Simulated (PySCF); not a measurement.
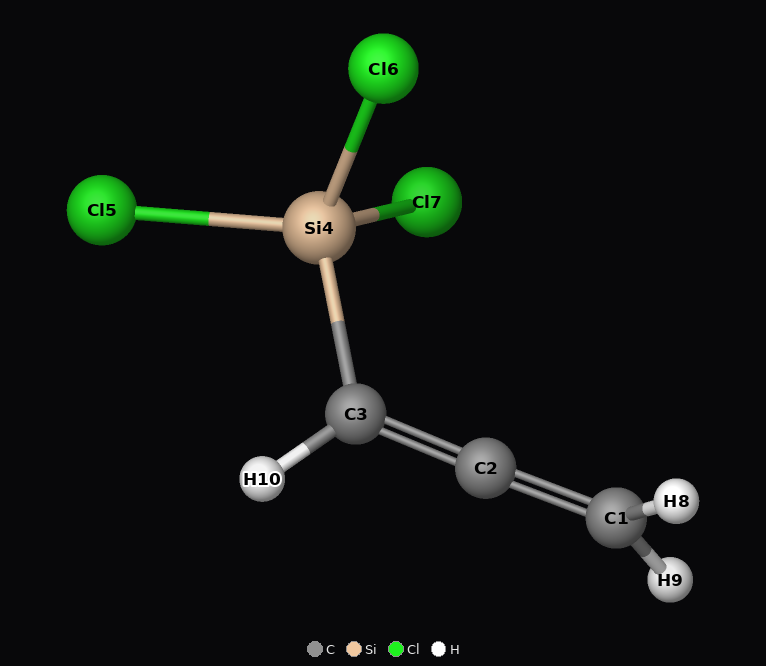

The computed structure is the end point of a GFN2-xTB optimisation. No frequency run is at hand to confirm it as a minimum. Properties computed with B3LYP/pcJ-1 indirect spin-spin coupling, non-relativistic, gas phase (PySCF 2.14.0). Isotopes: 13C, 1H, 29Si.

Give the spin–spin coupling constants of these pairs, with the number of bonds between them: C3/Si4, Si4/H10, C1/Si4.

```csv
pair,bonds apart,J (Hz)
"C3, Si4",1,−117.0
"Si4, H10",2,−3.1
"C1, Si4",3,−9.7
```

The geometry is semi-empirical. Around Si such bond lengths and angles can be off by a tenth of an ångström or more and by several degrees, and values that hang on the shape move with them.

Time and hardware: the B3LYP/pcJ-1 indirect spin-spin coupling run behind this (10 atoms in its input) needed 52 s on one thread (processor not recorded).
